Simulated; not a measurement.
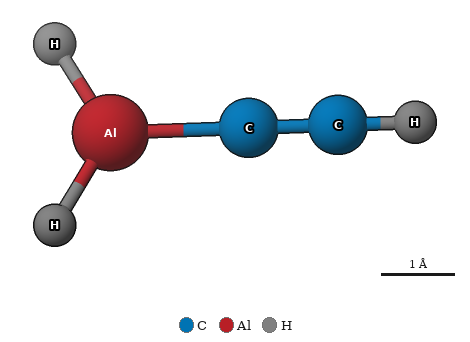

*The structure (ball-and-stick view, seen at a tilt). Sticks mark near contacts.*

Bond lengths as drawn: Al–C 1.91 Å, Al–H 1.59 Å, C–C 1.23 Å and C–H 1.07 Å.

Single-point calculation, with input and output: C2H3Al (charge +1)

System: C2H3Al, charge +1, multiplicity 2.
Method: MP2/6-31G*, UHF.

The geometry was optimised with MP2/6-31G*.

The program's output:
```
Functional definition: HF
  name "HF"
  exchange = exact_x
  correlation = 0
549 factors; integrals over basis functions are off by at most 5.6e-4 eV
mean field evaluation 1: about -8673.4121 eV, gradient 2.7e1 eV
mean field evaluation 2: about -8673.4759 eV, gradient 2.7e1 eV
mean field evaluation 4: about -8678.9591 eV, gradient 3.2e0 eV
mean field evaluation 8: about -8679.9479 eV, gradient 1.2e0 eV
mean field evaluation 16: about -8680.0206 eV, gradient 7.1e-5 eV
mean field evaluation 32: about -8678.6982 eV, gradient 6.8e0 eV
mean field evaluation 64: about -8679.8444 eV, gradient 9.2e-1 eV
mean field evaluation 96: about -8680.0206 eV, gradient 5.4e-3 eV
mean field -8680.02055563 eV, -318.9848718901 hartree, gradient 1.9e-6 eV, S^2 0.762186; 9 other end points of the search recorded, 0 dependent functions left out
7 core orbitals not correlated: weight in the atoms' cores, before any rotation towards them, 1.000 or more for the frozen orbitals, at most 0.000 for the correlated occupied ones
reference -8680.02055563 eV, -318.9848718901 hartree; 7, 6 occupied and 41, 42 virtual orbitals, 549 factors
second order -6.67250440 eV of doubles, -0.00000000 eV of singles
Total energy: -8686.69306003 eV, -319.2300819042 hartree
```

The run was set up as follows.

Input file:
```yaml
basis:
  gaussian: {orbitals: "6-31G*"}
crystal:
  periodic: [false, false, false]
  atoms:
    - {symbol: C, position_ang: [-0.801828, -1.656058, -0.301420]}
    - {symbol: C, position_ang: [-0.265059, -0.562586, -0.106034]}
    - {symbol: Al, position_ang: [0.568170, 1.130970, 0.196184]}
    - {symbol: H, position_ang: [-1.267362, -2.603750, -0.470901]}
    - {symbol: H, position_ang: [1.364776, 1.820233, -0.989171]}
    - {symbol: H, position_ang: [0.443504, 1.807191, 1.625140]}
total_charge: 1
magnetization: {spin_polarized: true, initial_magnetization: 1}
correlation: {method: mp2}
```

Command:
```bash
dft run run.yaml --threads 1 --pin off --max-ram 3480MiB --events-out events.jsonl --progress --plain --runs-dir runs
```

Key numbers:

| quantity | value |
| --- | --- |
| outcome | converged |
| total energy | −319.230082 hartree |
| SCF energy | −318.984872 hartree |
| MP2 energy | −319.230082 hartree |
| correlation energy | −0.245210 hartree |
| basis functions | 55 |
| ⟨S²⟩ | 0.762 |
| SCF solution under orbital rotations | stable |
| hardware | 1 thread of Intel Xeon (Sapphire Rapids), 64 GiB of memory available, shared host |
| wall time | 1.6 s |
| peak memory | 0.12 GiB |
